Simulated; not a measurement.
Input

```
crystal:
  lattice:
    - [3.5612775706, 0.0, 0.0]
    - [0.0, 3.5612775706, 0.0]
    - [0.0, 0.0, 8.4748313041]
  atoms:
    - { symbol: Lu, position: [0.5, 0.5, 0.7137483884] }
    - { symbol: Lu, position: [0.5, 0.5, 0.2862516116] }
    - { symbol: Lu, position: [0.0, 0.0, 0.0] }
    - { symbol: Hg, position: [0.0, 0.0, 0.5] }
    - { symbol: H, position: [0.5, 0.0, 0.8562034752] }
    - { symbol: H, position: [0.0, 0.5, 0.8562034752] }
    - { symbol: H, position: [0.5, 0.0, 0.1437965248] }
    - { symbol: H, position: [0.0, 0.5, 0.1437965248] }
basis:
  ecutwfc: 420
kpoints:
  mp_grid: { grid: [10, 10, 4] }
hamiltonian:
  xc: pbe
scf:
  occupations: { method: gaussian, width: 0.1 }
output:
  forces: true
  stress: true
  eigenvalues: true
  write_density: true
  write_potential: true
  elf: true
  volumetric_format: npy
relax:
  adjacent_minimum: "off"
  f_tol: 0.01
  max_steps: 30
  cell: { stress_tol: 0.1, fix: [volume] }
```

Launched as:

```sh
dft run input.yaml --threads 1 --pin off --max-ram 2560MiB --backend cpu --events-out ev --progress --plain --runs-dir out
```

Below, planes, directions and counts refer to the conventional cell (a = 3.56 Å, b = 3.56 Å, c = 8.46 Å, α = 90.00°, β = 90.00°, γ = 90.00°).

The fields are those of the relaxed geometry.

Space group P4/mmm; a cell that goes back to a database of computed crystals (as listed there, or changed since), not necessarily the ambient phase; a generated structure, not necessarily the stable one; changed on purpose from its base cell (volume × 0.97, shape and atoms relaxed); computed pressure about 3 GPa in this cell; computed without spin polarisation.

Computed with DFT PBE, scalar-relativistic, plane waves, PAW.

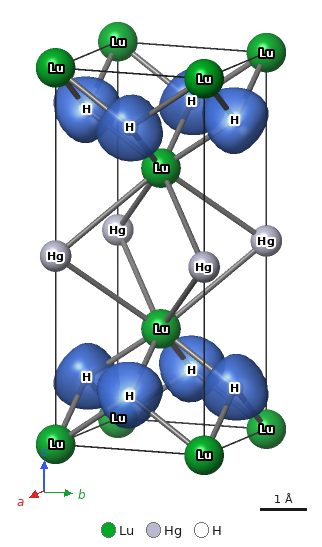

Lu3HgH4. Isosurface of the electron localisation function at 0.75 (blue), seen slightly off an axis. Core shells and regions of very low density are left out. Sticks mark near contacts.

Core electrons are frozen (PAW), and the valence fields are smoothed inside the atomic spheres.

Question: What do the ELF domains correspond to?

Answer: The surface consists of four regions around hydrogen nuclei, counted in one cell of 8 atoms. Any copies at cell faces, edges or corners count once.

Values along some short contacts:
Lu–H (2.15 Å): the ELF climbs to about 1 towards the hydrogen. Lu–Hg (3.10 Å): the ELF is about 0.25 at the midpoint; no shared electron pair shows on this line.

Run time: the PBE fixed-volume relaxation behind this (8 atoms in its input) took 78 s (wall time) on one thread of Intel Xeon 6975P-C (Granite Rapids), with a peak memory of 0.63 GiB. The host was shared, so the time is rough. The program was a development build.
